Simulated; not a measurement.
**How SnTe (Fm-3m) expands on warming**

Wanted: α(T), C_P(T) and B(T) of SnTe in the quasi-harmonic approximation.

Program: an electronic-structure code. Level of theory: DFT LDA, scalar-relativistic, plane waves, PAW; PAW set soft_1. Results are calculated unless marked as measured.

The database entry behind the starting cell differs from later determinations by our own check (about 0.3 % short), so it need not match the best structure at ambient conditions.

## (1) Starting point

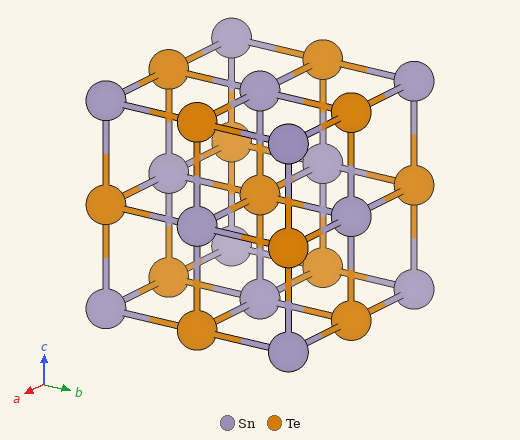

The starting structure, seen from a free direction (tin purple, tellurium orange). This picture shows the conventional cell, with its axes. Some periodic images of atoms are drawn too.

## (2) A first coarse run

A cheap single point shows whether the cell is a metal or an insulator and how far it is from rest; that sets the k-mesh and the occupations of what follows.

File input.yaml:

```yaml
crystal:
  lattice:
    - [0.0, 3.15085, 3.15085]
    - [3.15085, 0.0, 3.15085]
    - [3.15085, 3.15085, 0.0]
  atoms:
    - { symbol: Sn, position: [0.0, 0.0, 0.0] }
    - { symbol: Te, position: [0.5, 0.5, 0.5] }
kpoints:
  mp_grid: { grid: [6, 6, 6] }
hamiltonian:
  xc: lda
  pseudopotentials: { kind: paw, paw: { folder: soft_1 }, xc_functional: pbe }
scf:
  occupations: { method: gaussian, width: 0.1 }
  lower_state_search: "off"
output:
  forces: true
  stress: true
  eigenvalues: true
```

Started as:

```console
> dft run input.yaml --threads 8 --pin off --max-ram 16384MiB --backend cpu --events-out ev --progress --plain --runs-dir out
```

Numbers of over 12 decimals in the logs are rounded to 6 here.

The program printed:

```text
Engine: dft, aarch64-unknown-linux-gnu
Pseudopotentials: kind: paw
Pseudopotential: Sn, paw, valence charge 14, recommended cutoff 420 eV (normal), soft_1/Sn.paw
Pseudopotential: Te, paw, valence charge 16, recommended cutoff 420 eV (normal), soft_1/Te.paw
Functional definition: SPW92
  exchange = slater_x
  correlation = pw_c
Crystal: 2 atoms, lattice volume = 62.562 Å³
Basis set: ecut = 420 eV, 1243 PW (Γ)
Bands: 19, of which v1, the nominal top of the filled ones, is band 15 counted from 1 (14 counted from 0)
Symmetry: 48 space group operations
Space group: Fm-3m (ITA 225), of the structure as read, at distance tolerance 4.0e-5 Å
k-points: 16 of 216
Non-local potential: Sn, projectors of the file, l = 0: 2, l = 1: 2, l = 2: 2, l = 3: 1
Non-local potential: Te, projectors of the file, l = 0: 2, l = 1: 2, l = 2: 2, l = 3: 1
PAW form: soft (Blöchl's): semilocal exchange-correlation on the pseudo side does not see the compensation charge
PAW frozen core: Sn, regenerated for the run's functional, and the local potential with it (the file was generated under x = pbe(κ = 0.804, μ = 0.219515), c = pbe(β = 0.066725))
PAW frozen core: Te, regenerated for the run's functional, and the local potential with it (the file was generated under x = pbe(κ = 0.804, μ = 0.219515), c = pbe(β = 0.066725))
PAW one-centre angular grid: Sn, 590 points (default); XC on 64 Gauss nodes
PAW one-centre angular grid: Te, 590 points (default); XC on 64 Gauss nodes
Initial density: superposition of atomic densities (chi_scale 0.1, normalization cell, long waves kept (reshape's long-wave potential 0.00 eV rms))
Initial wavefunctions: pseudopotential atomic-orbital guess
Functional: x = slater, c = lda
SCF iter   1: F=—  HF=-12707.419399 eV  |F-HF|=—  |Δ(HF+E_count)|=         —  Δρ=1.04e-2  dr2=7.71e-2  ethr=3.10e-3  ⟨swp⟩=7.3  Hψ=1745  notcnv=0
preconditioner: auto → Kerker (q_TF=auto, 2.414 Å⁻¹)  [metal: Δε(μ)=0.094 eV  Ē_g=8.702 eV  σ=0.100 eV  W_gap=0.50  n_scr=14 (ndim 8)  ℏωp=14.8 eV  f_vac=0.000  D(μ)=0.33/eV (n_scr^D=0)]
SCF iter   2: F=—  HF=-12707.408619 eV  |F-HF|=—  |Δ(HF+E_count)|=   1.08e-2  Δρ=6.72e-3  dr2=3.51e-2  ethr=2.57e-4  ⟨swp⟩=1.2  Hψ=437  notcnv=0
SCF iter   3: F=—  HF=-12707.402818 eV  |F-HF|=—  |Δ(HF+E_count)|=   5.80e-3  Δρ=1.28e-3  dr2=1.48e-3  ethr=1.17e-4  ⟨swp⟩=2.2  Hψ=546  notcnv=0
SCF iter   4: F=—  HF=-12707.402907 eV  |F-HF|=—  |Δ(HF+E_count)|=   8.86e-5  Δρ=3.57e-4  dr2=1.26e-4  ethr=4.94e-6  ⟨swp⟩=1.6  Hψ=319  notcnv=0
SCF iter   5: F=—  HF=-12707.402936 eV  |F-HF|=—  |Δ(HF+E_count)|=   2.93e-5  Δρ=1.20e-4  dr2=1.31e-5  ethr=4.19e-7  ⟨swp⟩=2.2  Hψ=453  notcnv=0
SCF iter   6: F=—  HF=-12707.402929 eV  |F-HF|=—  |Δ(HF+E_count)|=   7.05e-6  Δρ=3.73e-5  dr2=1.08e-6  ethr=4.36e-8  ⟨swp⟩=2.0  Hψ=460  notcnv=0
SCF iter   7: F=-12707.402929 eV  HF=-12707.402929 eV  |F-HF|=1.93e-8  |Δ(HF+E_count)|=   2.00e-8  Δρ=7.47e-6  dr2=3.32e-8  ethr=3.33e-10  ⟨swp⟩=4.8  Hψ=1633  notcnv=0
SCF 1 converged in 7 iterations: F = -12707.402929 eV  dr2 = 3.32e-8
  greatest PAW one-centre occupation: 0.999 electrons in one spin orbital (limit 2), on the Te atom at site 1 (counted from 0), in its partial waves of l = 2
SCF converged after 7 iterations
Free energy (F): -12707.402929 eV
Harris-Foulkes:  -12707.402929 eV  (|F-HF|=1.93e-8)
Internal energy: -12707.401348 eV  (E = F + TS)
E sigma→0 (E₀):  -12707.402139 eV
Entropy (-TS):   -0.001581 eV (-0.791 meV/atom)
Fermi energy:    9.357435 eV
--- Per-component energies (eV) ---
  E_band       = -361.017430
  E_kinetic    = 340.949170
  E_local      = -2692.690743  (includes V_loc(G=0)·N_el)
  E_nonlocal   = 221.124548
  E_hartree    = 1337.614066
  E_xc         = -247.230486
  E_vxc        = -183.832627  (∫ρ·V_xc dr)
  E_paw        = -8742.781262  (= ΣΔE_a)
  E_vpaw       = -721.789107  (= ΣTr[D̂ρ^β])
  E_aug_tail   = 0.000352  (compensation charges beyond the density's cutoff)
  E_ewald      = -2925.490525
  E_core_change = 1.103533  (= ΣΔE_core)
  E_smearing   = -0.001581  (= −TS)
  E_closure    = -0.000000  (closes the sum)
  Σ components = -12707.402929   (vs F -12707.402929, Δ=0.00e0)
--- Forces (eV/Å), atoms counted from 1 ---
  atom   1  Sn    -0.00000000    -0.00000000    -0.00000000
  atom   2  Te     0.00000000    -0.00000000    -0.00000000
  max |Σ_I F_I| component: 3.14e-29 eV/Å
--- Stress (GPa, compression-positive) ---
       -1.509574       0.000000      -0.000000
        0.000000      -1.509574      -0.000000
        0.000000      -0.000000      -1.509574
  P = ⅓ Tr σ = -1.5096 GPa (-15.096 kbar)
--- Band table (eV; the first three rows and the last of 16) ---
  k-point 0: bands = [... 11 lower, 4.5082, 7.2456, 7.2456, 7.2456, 12.6486, 12.6486, 12.6486, 14.1959]
  k-point 1: bands = [... 11 lower, 3.4470, 7.2910, 7.2910, 7.9375, 11.6339, 11.6339, 11.6521, 14.1378]
  k-point 2: bands = [... 11 lower, 1.8092, 7.4532, 7.4532, 8.7041, 10.2966, 10.2966, 10.3094, 15.2210]
  k-point 15: bands = [... 11 lower, 2.0803, 4.1583, 5.0369, 7.4709, 11.4331, 12.8365, 14.6801, 14.9041]
```

Elapsed: 0.97 s, on 8 threads of Arm Neoverse V1, shared host; peak memory 0.33 GiB.

Numbers from this step:

```yaml
pressure: -1.510 GPa
volume_per_atom: 31.28 Å³/atom
gap_on_the_k_mesh: 0.1056 eV
```

The start is under -1.5 GPa at this level and looks like an insulator or semiconductor on this mesh.

## (3) Finding the static equilibrium

The vibrations must be taken about the equilibrium of this functional, not about the starting cell, so the structure is relaxed.

input.yaml, the sections that differ from step 2:

```yaml
kpoints:
  mp_grid: { grid: [10, 10, 10] }
scf:
  occupations: { method: gaussian, width: 0.01 }
  lower_state_search: "off"
output:
  forces: true
  stress: true
  eigenvalues: true
  write_density: true
  write_potential: true
  elf: true
  volumetric_format: npy
relax:
  adjacent_minimum: "off"
  f_tol: 0.005
  max_steps: 80
  cell: { stress_tol: 0.05 }
# crystal, hamiltonian: as in step 2
```

The program printed:

```text
[...]
Crystal: 2 atoms, lattice volume = 62.562 Å³
Basis set: ecut = 420 eV, 1243 PW (Γ)
Bands: 19, of which v1, the nominal top of the filled ones, is band 15 counted from 1 (14 counted from 0)
Symmetry: 48 space group operations
[...]
k-points: 47 of 1000
[...]
SCF iter   1: F=—  HF=-12707.416637 eV  |F-HF|=—  |Δ(HF+E_count)|=         —  Δρ=1.06e-2  dr2=7.94e-2  ethr=3.10e-3  ⟨swp⟩=7.5  Hψ=5309  notcnv=0
[...]
SCF iter   6: F=-12707.400880 eV  HF=-12707.400880 eV  |F-HF|=2.02e-8  |Δ(HF+E_count)|=   1.72e-7  Δρ=5.10e-6  dr2=1.23e-8  ethr=3.33e-10  ⟨swp⟩=10.9  Hψ=7062  notcnv=0
SCF 1 converged in 6 iterations: F = -12707.400880 eV  dr2 = 1.23e-8
[...]
relax step   1: F+E_penalty+E_count = -12707.40087974 eV  Δ(F+E_penalty+E_count) = +0.000e0 eV  max|allowed force component| = 2.215e-29 eV/Å  Δτ_max = 0.0000 Å  P = -1.497 GPa  Ω = 62.562 Å³  (6 SCF iters, dr2 threshold 1.00e-7 eV, accepted)
Crystal: 2 atoms, lattice volume = 59.871 Å³
Basis set: ecut = 420 eV, 1211 PW (Γ)
[...]
iter 1 solved again at ethr=5.54e-6 eV; its pass at ethr=3.10e-3 eV (dr2=1.66e-3 eV) is discarded
[...]
SCF iter   6: F=-12707.409257 eV  HF=-12707.409257 eV  |F-HF|=3.27e-11  |Δ(HF+E_count)|=   3.01e-9  Δρ=3.55e-7  dr2=6.78e-11  ethr=2.05e-11  ⟨swp⟩=6.1  Hψ=5470  notcnv=0
SCF 2 converged in 6 iterations: F = -12707.409257 eV  dr2 = 6.78e-11
relax step   2: F+E_penalty+E_count = -12707.40925670 eV  Δ(F+E_penalty+E_count) = -8.377e-3 eV  max|allowed force component| = 4.970e-29 eV/Å  Δτ_max = 0.0000 Å  P = +0.641 GPa  Ω = 59.871 Å³  energy of the carried Pulay correction = +4.559e-4 eV  (6 SCF iters, dr2 threshold 2.00e-7 eV, accepted)
Crystal: 2 atoms, lattice volume = 60.653 Å³
[...]
SCF iter   6: F=-12707.410579 eV  HF=-12707.410579 eV  |F-HF|=9.09e-11  |Δ(HF+E_count)|=  2.33e-10  Δρ=2.53e-7  dr2=9.61e-11  ethr=2.66e-12  ⟨swp⟩=5.1  Hψ=4750  notcnv=0
SCF 3 converged in 6 iterations: F = -12707.410579 eV  dr2 = 9.61e-11
relax step   3: F+E_penalty+E_count = -12707.41057932 eV  Δ(F+E_penalty+E_count) = -1.323e-3 eV  max|allowed force component| = 8.086e-30 eV/Å  Δτ_max = 0.0000 Å  P = -0.035 GPa  Ω = 60.653 Å³  energy of the carried Pulay correction = +3.200e-4 eV  (6 SCF iters, dr2 threshold 2.00e-7 eV, accepted)
[...]
SCF iter   1: F=—  HF=-12707.410271 eV  |F-HF|=—  |Δ(HF+E_count)|=         —  Δρ=3.01e-5  dr2=1.02e-7  ethr=3.78e-7  ⟨swp⟩=3.0  Hψ=7804  notcnv=0
eigensolver tolerance schedule: the retry pair's looser diagonalisation over-reported the residual by 1107.15 of it (diagonalisation noise at 0.16 of the residual, at the tolerance the schedule requests for it); recorded, not acted on — ethr = c·dr2/N_el stays at c = 1.0e-1
[...]
SCF iter   2: F=—  HF=-12707.410271 eV  |F-HF|=—  |Δ(HF+E_count)|=   1.56e-7  Δρ=1.33e-5  dr2=1.78e-8  ethr=3.41e-10  ⟨swp⟩=2.1  Hψ=1610  notcnv=0
[...]
SCF iter   9: F=-12707.410271 eV  HF=-12707.410271 eV  |F-HF|=3.64e-12  |Δ(HF+E_count)|=    0.00e0  Δρ=1.52e-10  dr2=2.20e-17  ethr=1.00e-12  ⟨swp⟩=2.5  Hψ=2729  notcnv=0
SCF 4 converged in 9 iterations: F = -12707.410271 eV  dr2 = 2.20e-17
relax step   4: F+E_penalty+E_count = -12707.41027129 eV  Δ(F+E_penalty+E_count) = +3.080e-4 eV  max|allowed force component| = 1.058e-29 eV/Å  Δτ_max = 0.0000 Å  P = -0.036 GPa  Ω = 60.653 Å³  stress off target by 3.64e-2 GPa  SCF on the basis re-selected at this cell (its energy is not comparable with the rows above)  (9 SCF iters)
basis re-selected at this cell: Δ(F+E_penalty+E_count) = +3.080e-4 eV, ΔP = -0.002 GPa vs the last step (what re-selecting the basis moved, of the pressure what is left beyond the Pulay correction that the steps carried, after the strain that the cell walked since its last selection, with what the two solves' SCF thresholds leave and, on support functions, any second-order correction that the steps lacked; it is no m [...]
SCF converged after 9 iterations
Free energy (F): -12707.410271 eV
[...]
Internal energy: -12707.410271 eV  (E = F + TS)
E sigma→0 (E₀):  -12707.410271 eV
Fermi energy:    9.866453 eV
[...]
--- Stress (GPa, compression-positive) ---
       -0.036380      -0.000000      -0.000000
       -0.000000      -0.036380      -0.000000
       -0.000000       0.000000      -0.036380
  P = ⅓ Tr σ = -0.0364 GPa (-0.364 kbar)
--- Band table (eV; the first three rows and the last of 47) ---
  k-point 0: bands = [... 11 lower, 5.1161, 7.6415, 7.6415, 7.6415, 13.1979, 13.1979, 13.1979, 14.6239]
  k-point 1: bands = [... 11 lower, 4.6008, 7.6567, 7.6567, 8.0124, 12.7221, 12.7221, 12.7401, 14.5285]
  k-point 2: bands = [... 11 lower, 3.5740, 7.7099, 7.7099, 8.6176, 11.8293, 11.8293, 11.8826, 14.6717]
  k-point 46: bands = [... 11 lower, 2.3554, 4.5791, 5.1374, 8.4824, 11.2619, 13.7288, 15.1598, 15.5438]
--- Relaxed structure (3 steps of the walk, 3 accepted, 1 SCFs on fresh bases) ---
  F+E_penalty+E_count = -12707.41027129 eV   max|allowed force component| = 1.058e-29 eV/Å   (the final SCF, on the basis selected at the relaxed cell)
  cell:  # Å, volume = 60.6529 Å³
    - [0, 3.118463, 3.118463]
    - [3.118463, 0, 3.118463]
    - [3.118463, 3.118463, 0]
  atoms:
    - { symbol: Sn, position: [0, 0, 0] }
    - { symbol: Te, position: [0.5, 0.5, 0.5] }
```

It took 2.8 s on 8 threads; peak memory 0.41 GiB; 18 s of CPU time.

Step by step:

```
step  energy less that of the first step (eV)  largest force component (eV/Å)  pressure (GPa)  volume (Å³)
   1                                   0.0000                          0.0000           -1.50        62.56
   2                                  -0.0084                          0.0000            0.64        59.87
   3                                  -0.0097                          0.0000           -0.03        60.65
  4*                                  -0.0094                          0.0000           -0.04        60.65
```

Relaxation steps marked * repeat the geometry before them on a plane-wave basis chosen anew for their cell, so energy and pressure can jump there.

Forces are held to the 48 operations that the run works with; a distortion that breaks them can't arise in this run.

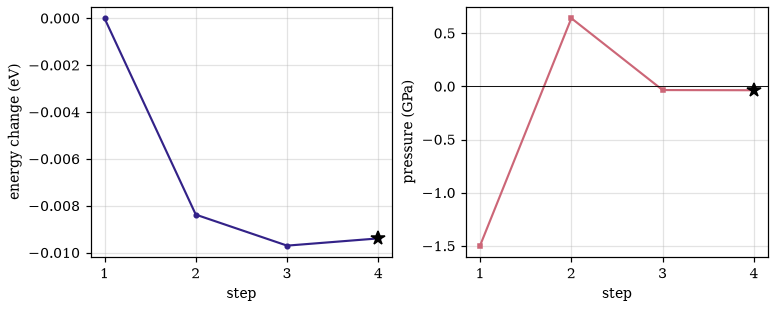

Energy and pressure along the relaxation. Stars mark steps on a basis chosen anew.

```
conventional cell, symmetrised  before  after  change
                         a (Å)   6.302  6.237  -1.0 %
                         b (Å)   6.302  6.237  -1.0 %
                         c (Å)   6.302  6.237  -1.0 %
              volume (Å³/atom)   31.28  30.33  -3.1 %
```

The relaxed structure:

```cif
data_structure
_symmetry_space_group_name_H-M 'P 1'
_symmetry_Int_Tables_number 1
_cell_length_a 4.4102
_cell_length_b 4.4102
_cell_length_c 4.4102
_cell_angle_alpha 60.000
_cell_angle_beta 60.000
_cell_angle_gamma 60.000
_cell_volume 60.65
loop_
_atom_site_label
_atom_site_type_symbol
_atom_site_fract_x
_atom_site_fract_y
_atom_site_fract_z
_atom_site_occupancy
Sn1 Sn 0.00000 0.00000 0.00000 1
Te2 Te 0.50000 0.50000 0.50000 1
```

Numbers from this step:

| Quantity | Value |
| --- | --- |
| pressure | -0.03638 GPa |
| gap on the k-mesh | 0.1962 eV |
| volume per atom | 30.33 Å³/atom |

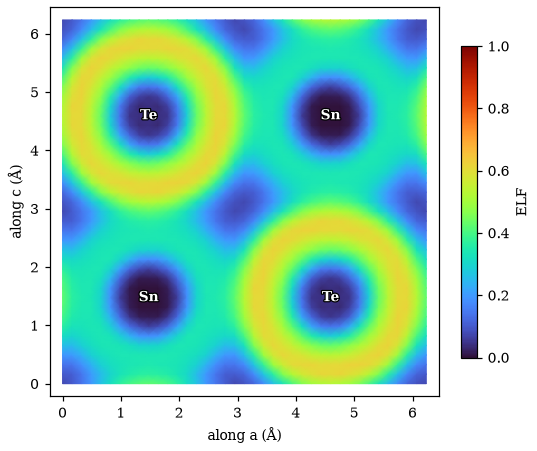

ELF in the ac plane of the conventional cell at fractional y = 0.000, with atoms of Sn and Te within 0.2 Å of it. It is the smooth field of the valence electrons, not physical close to the nuclei. The map starts off the cell's origin, so that atoms lie inside it.

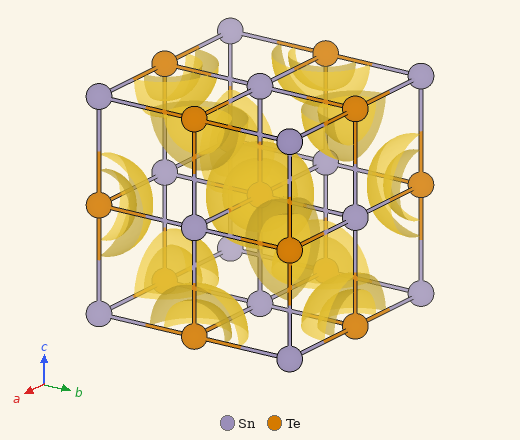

Surface of ELF = 0.54.

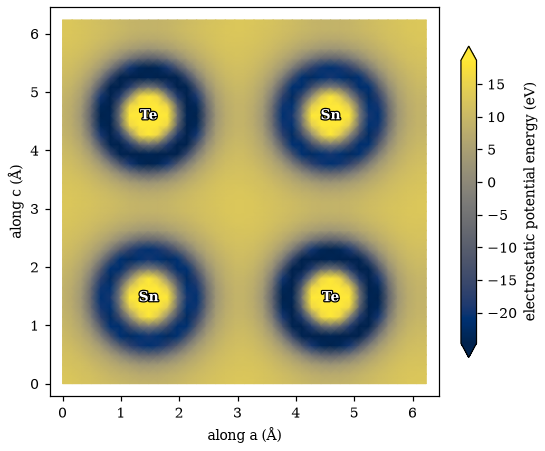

Electrostatic potential energy in the ac plane of the conventional cell at fractional y = 0.000, with atoms of Sn and Te within 0.2 Å of it. With pseudopotentials it is smooth inside the atoms' cores, unlike the true potential. The map starts off the cell's origin, so that atoms lie inside it.

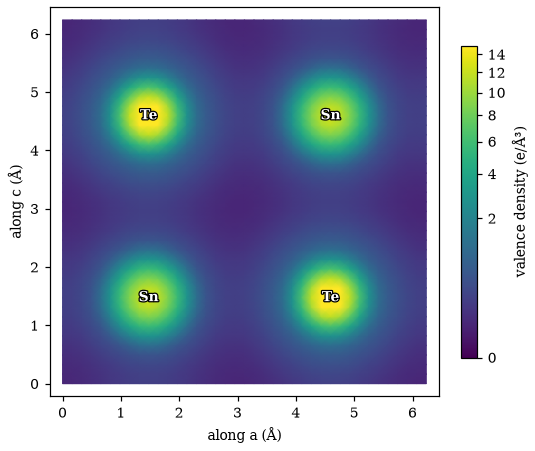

Valence density in the ac plane of the conventional cell at fractional y = 0.000, with atoms of Sn and Te within 0.2 Å of it. It is the smooth field of the valence electrons, not physical close to the nuclei. The map starts off the cell's origin, so that atoms lie inside it. The colour scale is stretched toward low values.

The relaxation ends with a pressure of -0.04 GPa.

## (4) Relaxing to small residual forces and stress

The relaxation is repeated with tighter thresholds on force and stress, since phonons are sensitive to what is left; a change of mesh or smearing in the input moves the cell too.

input.yaml, the sections that differ from step 3:

```yaml
crystal:
  lattice:
    - [0.0, 3.1184625885, 3.1184625885]
    - [3.1184625885, 0.0, 3.1184625885]
    - [3.1184625885, 3.1184625885, 0.0]
  atoms:
    - { symbol: Sn, position: [0.0, 0.0, 0.0] }
    - { symbol: Te, position: [0.5, 0.5, 0.5] }
kpoints:
  mp_grid: { grid: [12, 12, 12] }
output:
  forces: true
  stress: true
  eigenvalues: true
relax:
  adjacent_minimum: "off"
  f_tol: 0.001
  max_steps: 60
  cell: { stress_tol: 0.01 }
# hamiltonian, scf: as in step 3
```

The program printed:

```text
[...]
Crystal: 2 atoms, lattice volume = 60.653 Å³
Basis set: ecut = 420 eV, 1243 PW (Γ)
Bands: 19, of which v1, the nominal top of the filled ones, is band 15 counted from 1 (14 counted from 0)
Symmetry: 48 space group operations
[...]
k-points: 72 of 1728
[...]
k-point 71: bands = [... 11 lower, 2.2951, 4.8490, 4.8490, 9.0360, 10.6562, 14.4889, 14.4889, 16.0013]
--- Relaxed structure (3 steps of the walk, 3 accepted, 1 SCFs on fresh bases) ---
[...]
cell:  # Å, volume = 60.6169 Å³
    - [0, 3.117845, 3.117845]
    - [3.117845, 0, 3.117845]
    - [3.117845, 3.117845, 0]
  atoms:
    - { symbol: Sn, position: [0, 0, 0] }
    - { symbol: Te, position: [0.5, 0.5, 0.5] }
[key lines of the parts left out:]
SCF converged after 9 iterations
Free energy (F): -12707.410450 eV
Fermi energy:    9.876848 eV
P = ⅓ Tr σ = -0.0001 GPa (-0.001 kbar)
```

Run time: 3.5 s. Hardware: 8 threads; peak memory 0.44 GiB.

Little changed from the start: no atom moved by 0.005 Å and no cell edge by 0.1 %.

Numbers from this step:

```
pressure          : -5.84e-5 GPa
gap on the k-mesh : 0.1982 eV
volume per atom   : 30.31 Å³/atom
```

The residual pressure is -5.8e-5 GPa, small enough for phonons.

[end of part 1 of 2]

[Logs are printed without paths, hosts, clocks, repeated set-up lines and the standing remarks that a program may print on its own settings, such as how far it seeks lower states.]

[Hosts, paths, dates, database ids (printed as entryN), source tags and the programs' standing remarks are cut or masked in the printed files.]

[A step with changed settings may run another functional than the one named; its input shows which.]

[Pressures of single members of a volume series are the stress at the run's cutoff; with an incomplete basis they can lie off −dE/dV of the same runs, and they are not shown converged.]
